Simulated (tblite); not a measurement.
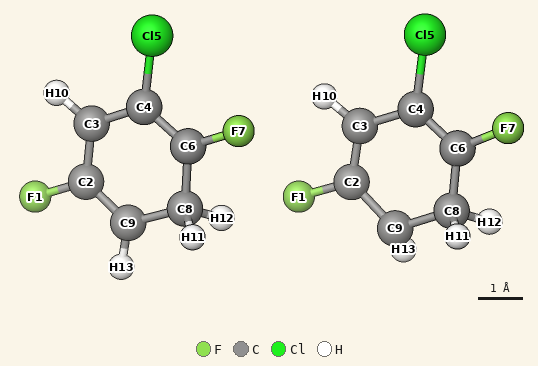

Two geometries of C₆H₄ClF₂ (multiplicity 2), drawn at one scale. One is the start of a relaxation, the other its converged end. A ball-and-stick model, seen at a tilt.

Level of theory: GFN2-xTB geometry optimisation, gas phase in tblite 0.8.0. 

Question: Which of the two is the end point?

Answer: The left one is the relaxed one. H13 moves most after the best rigid fit: 0.71 Å. Largest moves by element: H 0.71 Å, C 0.20 Å, F 0.19 Å, Cl 0.16 Å. Some distances before and after: C2–C9 1.468 → 1.355 Å, C2–C3 1.341 → 1.403 Å, C4–Cl5 1.776 → 1.728 Å, C9–H13 1.125 → 1.077 Å. Bond angles that change, for instance: C2–C9–H13 108.1° → 120.6°, C8–C9–H13 109.1° → 118.4°, F7–C6–C8 120.1° → 114.8°. After 58 geometry steps the energy has fallen by 1.107 eV. The run took 0.42 s on 1 thread of Arm Neoverse V1 (shared host).
